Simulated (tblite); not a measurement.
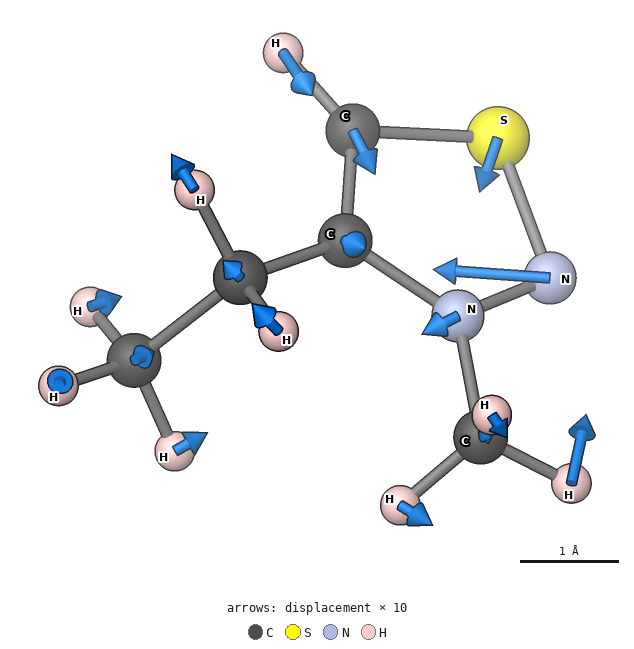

This is a relaxation of C5H9N2S (charge +1). The starting structure is drawn; blue arrows show the displacements, 10 times their true length. The two geometries are superimposed by the best rigid fit.

The picture is a ball-and-stick view, seen at a tilt.

All numbers below come from GFN2-xTB geometry optimisation, gas phase (tblite). 

**Which element moves most?**

Nitrogen: up to 0.12 Å, against 0.09 Å for hydrogen.

**Describe the change and its energy.**

The atom that moves furthest after the best rigid fit is an N atom (0.12 Å). By element the largest moves are N 0.12 Å, H 0.09 Å, S 0.06 Å, C 0.05 Å. Some distances before and after: N–S 1.680 → 1.594 Å, C–N 1.397 → 1.358 Å, N–N 1.325 → 1.294 Å, C–S 1.727 → 1.705 Å. Bond angles that change, for instance: S–N–N 106.8° → 112.9°, C–N–N 119.6° → 115.9°, C–S–N 95.7° → 92.4°. Over 40 geometry steps the energy falls by 28.3 kJ/mol.

Timing: the GFN2-xTB geometry optimisation behind this (17 atoms in its input) needed 0.24 s (wall time) on one thread of Intel Xeon Platinum 8581C, with a peak memory of 0.18 GiB. The host was shared with other jobs, which can slow a run.
